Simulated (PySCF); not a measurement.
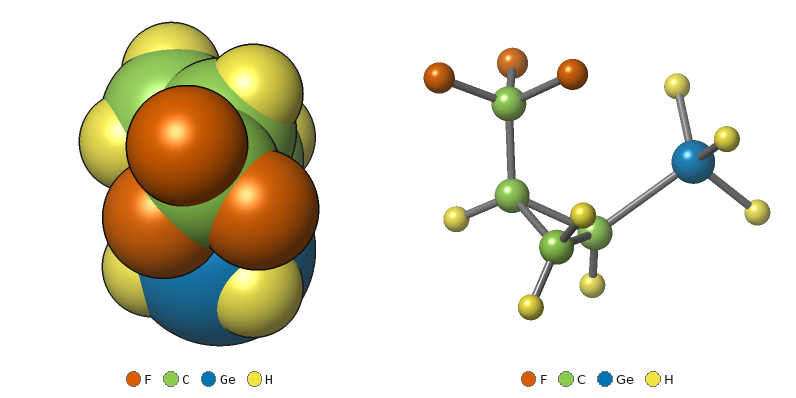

Both panels show the same species.

Computed geometry: GFN2-xTB optimisation. No frequency run is at hand to confirm it as a minimum.

Describe the molecule.

Formula C4H7F3Ge. Its SMILES string is `FC(F)(F)[C@@H]1C[C@@H]1[GeH3]`. Among its groups: C–F bond. The point group is C1. Coordination, clear cases only: 1 C tetrahedral; 1 Ge tetrahedral.

More results for the same structure follow; atom numbers are the same in all pictures, views and colours differ.

## Geometry

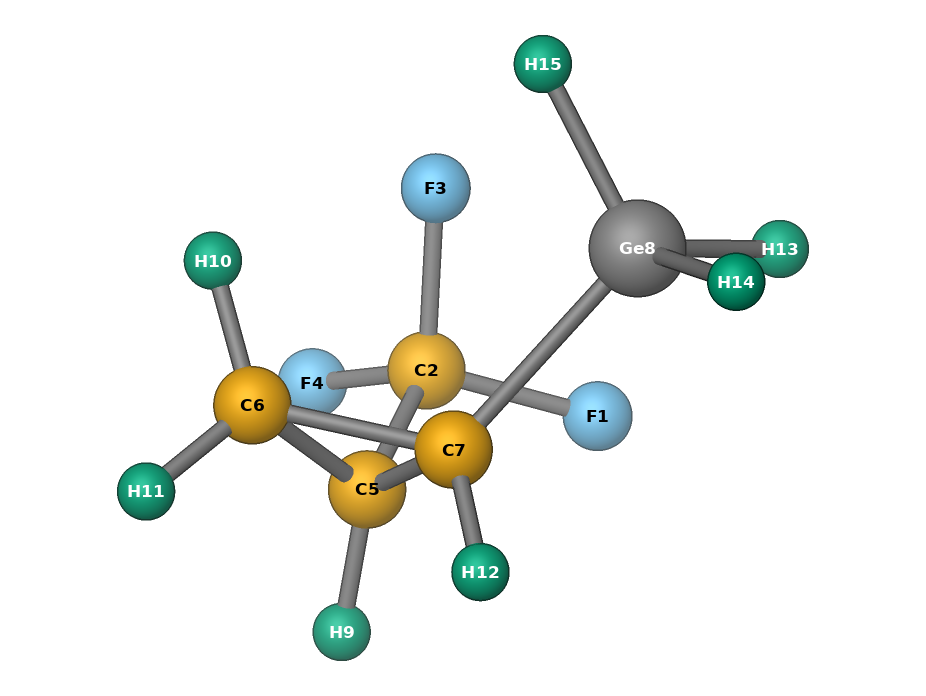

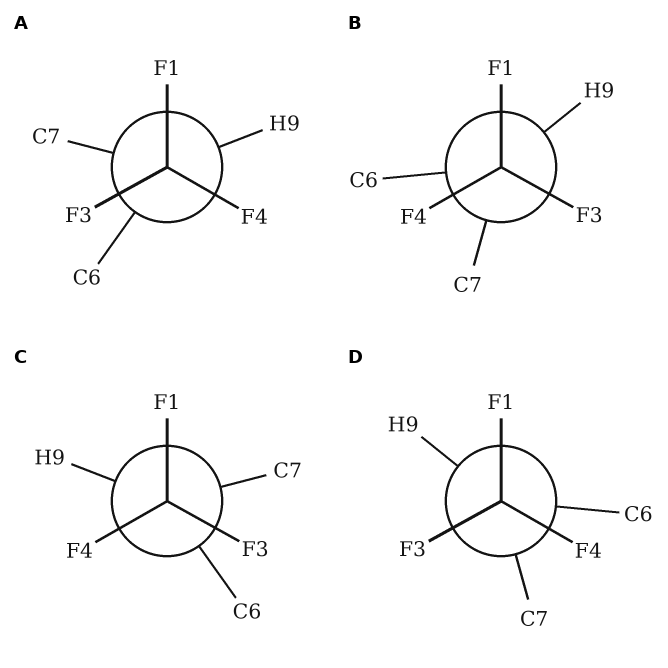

Distant atoms are faded towards the background colour. Bonds that would overlap in a projection are set slightly apart. No frequency run is at hand to confirm it as a minimum.

Question: Which Newman projection shows the view along C2–C5, with C2 in front?

Answer: C. The torsion angle F1–C2–C5–C6 is 145°, anticlinal.

## Dipole moment

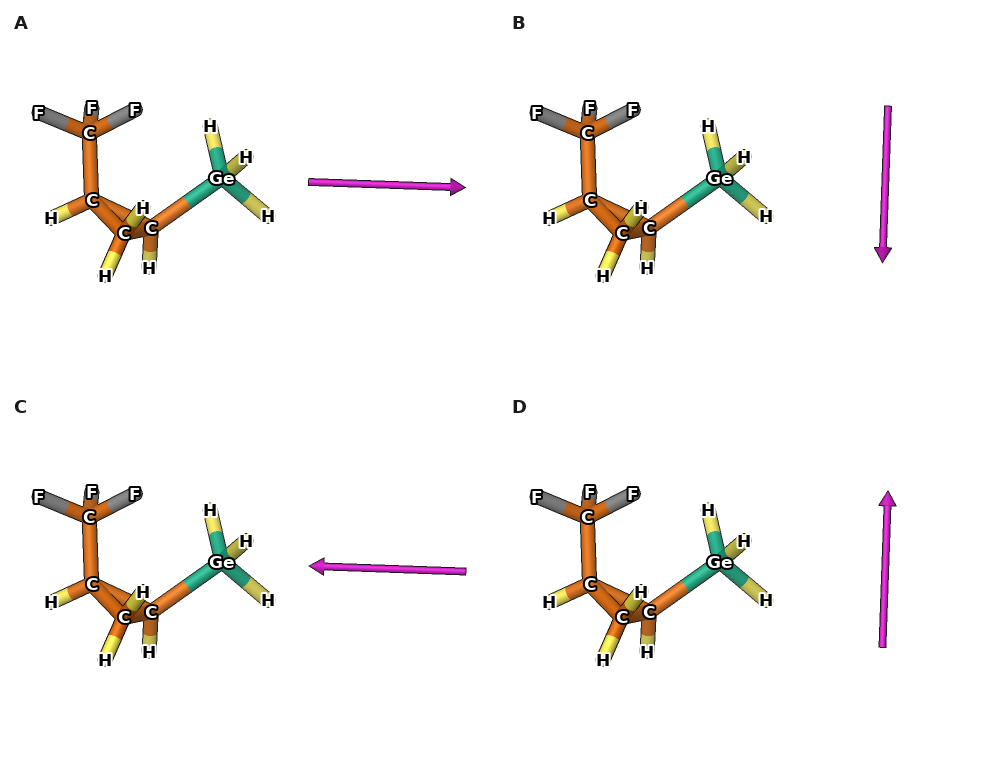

The same molecule four times, each with an arrow. No frequency run is at hand to confirm it as a minimum. Properties computed with ωB97X-D/def2-SVPD, gas phase (PySCF 2.14.0).

Question: Which arrow points along the dipole moment, from the negative to the positive end?

Answer: B. The dipole moment is 2.51 D.

## Polarisability

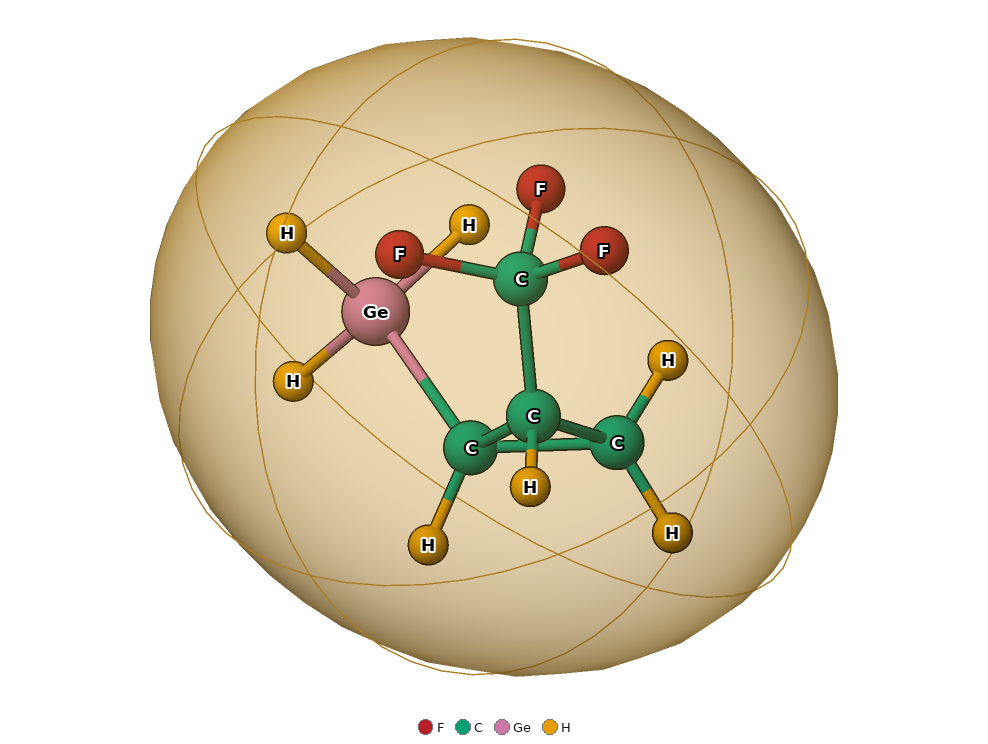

The ellipsoid shows the static dipole polarisability: its half-axes are proportional to the principal values. No frequency run is at hand to confirm it as a minimum. Computed with ωB97X-D/def2-SVPD (PySCF 2.14.0).

Question: Give the principal values, the mean and the anisotropy.

Answer: Principal values 67.7, 74.4, 85.0 bohr³; mean 75.7 bohr³ (11.22 Å³); anisotropy 15.1 bohr³, so the longest axis is 1.26 times the shortest.

## Excitation

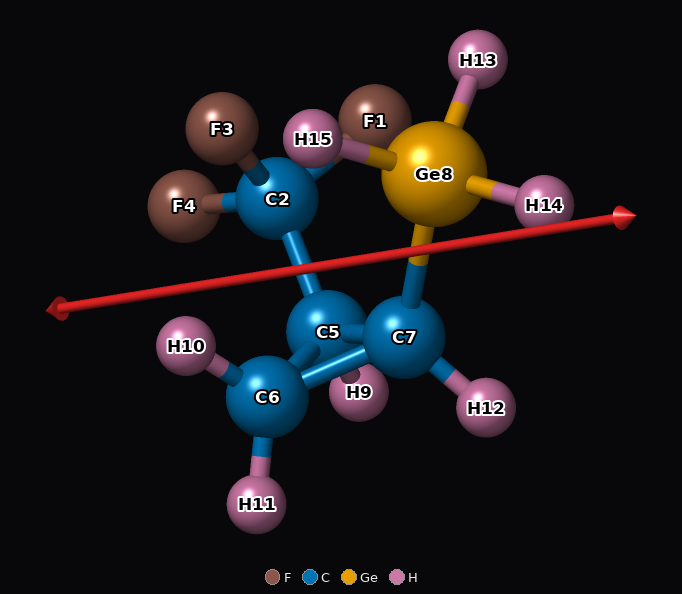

The double arrow shows the direction of the transition dipole to excited singlet state 5 (its length means nothing). No frequency run is at hand to confirm it as a minimum. Properties computed with TDDFT ωB97X-D/def2-SVPD, vertical, gas phase, core orbitals frozen in the response (PySCF 2.14.0).

Question: How is the transition polarised?

Answer: Nearly parallel to the C2–F4 bond.

Question: Give its energy, strength and character.

Answer: 8.89 eV (139 nm), oscillator strength 0.064, of mixed character, with the largest part HOMO → LUMO+1 (weight 0.29); transition dipole 1.38 D.

The geometry is semi-empirical. Around Ge such bond lengths and angles can be off by a tenth of an ångström or more and by several degrees, and values that hang on the shape move with them.

The TDDFT wB97X-D/def2-SVPD run behind this (15 atoms in its input) took 72 s of wall time on one thread of Arm Neoverse V1, with a peak memory of 1 GiB. The host was shared with other jobs.
